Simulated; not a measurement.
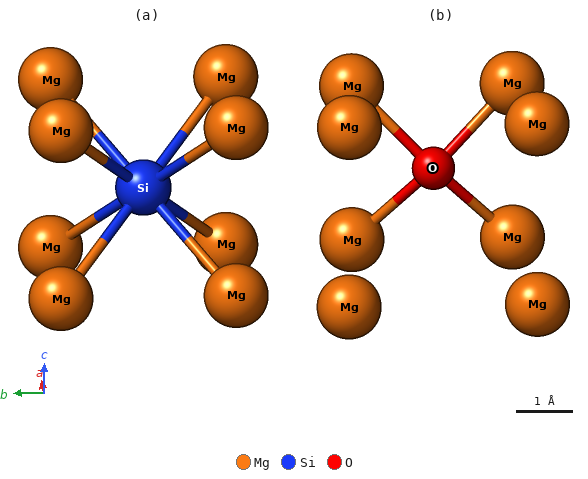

Left: perfect Mg2Si. Right: the same region with one point defect, after relaxing the atoms in a supercell of 96 sites. A ball-and-stick model of the atoms within 3.3 Å of one point, seen from a free direction.

Level of theory: DFT, PBEsol, PAW, plane waves. Settings: plane-wave cutoff 420 eV; k-point mesh 1 × 1 × 1; mesh shifted by (0.25, 0.25, 0.25); collinear spin. Fermi-Dirac smearing of 0.01 eV. A uniform background neutralises the charged cell. The axes drawn are those of the host's conventional cell.

### Which defect is it?

A silicon atom is replaced by oxygen.

The charge state of the cell is +2.

### What does the relaxation do around it?

In the host the Si atom has 8 Mg at 2.74 Å; the O atom ends with 4 Mg at 2.09 to 2.10 Å. Of the host's atoms, a magnesium atom moves furthest from its site, by 0.24 Å. The O atom itself moves about 1.18 Å from where it was put, the exact value depending on how a shift of the host is counted. The cell ends without a net magnetic moment.

Limits of the set-up: the cell is charged, on a uniform background, and energies carry no finite-size correction.

The PBEsol relaxation behind this (96 atoms in its input) took 16 s of wall time on one NVIDIA GB200 GPU, with 8 threads of Arm Neoverse V2. The command was `dft run in.yaml --threads 8 --pin off --max-ram 118750MiB --runs-dir r --events-out ev --progress --plain --backend cuda --devices 0, --max-vram 170GiB`. The machine was shared with other jobs. The program was a development build.
